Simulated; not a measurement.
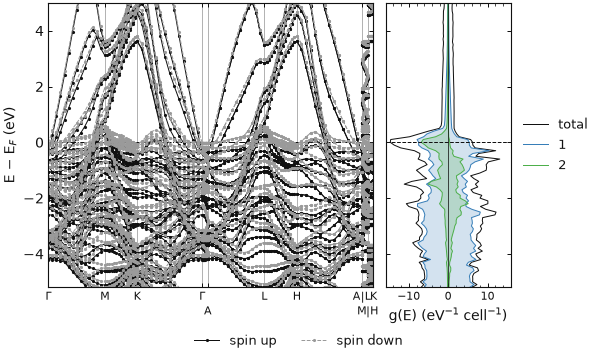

Band structure and density of states. Energies are counted from the Fermi level. The partial curves are projected on Löwdin-orthogonalised atomic shells; they sum to less than the total at higher energies, where shells without a projector contribute. Spin-down states are drawn negative.

The material is NiPt$_{4}$, space group P6_3/mmc, 10 atoms in the cell.

Computed with an electronic-structure code: DFT PBE, scalar-relativistic, plane waves, PAW, spin-polarised, 18×18×2 k mesh, Gaussian smearing of 0.1 eV.

Assign each number in the legend. The candidates: Ni 3d, Pt 5d.

1 is Pt 5d; 2 is Ni 3d.

Metal, semiconductor or insulator?

A metal: bands cross the Fermi level along this path.

The structure is an invented one, so it need not be a known or stable phase. Spin-orbit coupling is left out, which matters for Pt.

Cost: the run behind this (10 atoms in its input, 3 SCF iterations) took 80 s of wall time on 4 threads of Intel Xeon 6975P-C (Granite Rapids), with a peak memory of 2.1 GiB. The host was shared, so the time is rough. The program was a development build.
